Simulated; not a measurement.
# Atoms in Rb₃Sb

Rb₃Sb (space group R3̄c, No. 167), a = 8.324 Å and c = 26.744 Å. The picture shows the structure after relaxing cell and atoms with PBEsol.

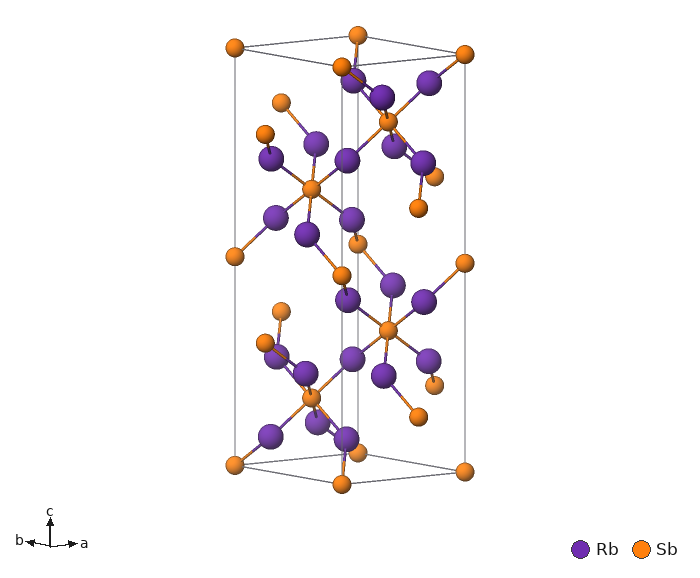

Thin lines mark the conventional cell. Atoms beyond the cell are drawn where they complete the neighbours of those inside.

Each Rb has two Sb neighbours, 3.54 Å away. Each Sb is bound to six Rb. Taken together, the bonds run through the whole crystal in three dimensions.

With 6 formula units in a cell of 1604.9 Å³ the density is 2.35 g/cm³. The structure was constructed for the calculation and doesn't come from an experiment.

Run time: 37 s on 4 threads of Arm Neoverse V1, shared host (cell relaxation, PBEsol, Rb3Sb, 8 atoms, k-mesh 6×6×6, cutoff 420 eV).
